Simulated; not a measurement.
# Layer-resolved density of states of Cl-CC-Cl chair monolayer

The density of states of Cl-CC-Cl chair monolayer, projected onto the atoms of each layer (PBE-D3(BJ), 24 × 24 k-points in the plane). Symbols along the top name the layers, the dashed line is the valence edge. The brightest or darkest 1 % of values share one colour.

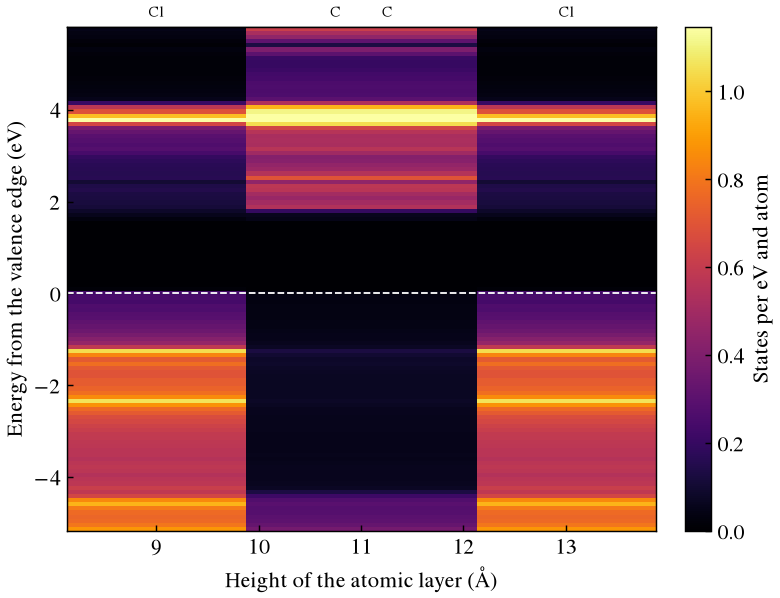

On this mesh of k-points the gap is 1.51 eV, and no layer has states in it. In the top 1 eV of the valence band the Cl layers at 9.0 and 13.0 Å have the most states per atom (0.30 per eV), in the lowest 1 eV of the conduction band the C layers at 10.8 and 11.3 Å (0.36). The sheet is a model: the run doesn't tell whether it can be made.

Values given without a source come from calculations.

The run (SCF, bands and DOS, PBE-D3(BJ), CCl, 4 atoms, k-mesh 24×24×1, cutoff 420 eV) took 9.2 s on 2 threads of Intel Xeon Platinum 8488C (Sapphire Rapids), shared host.
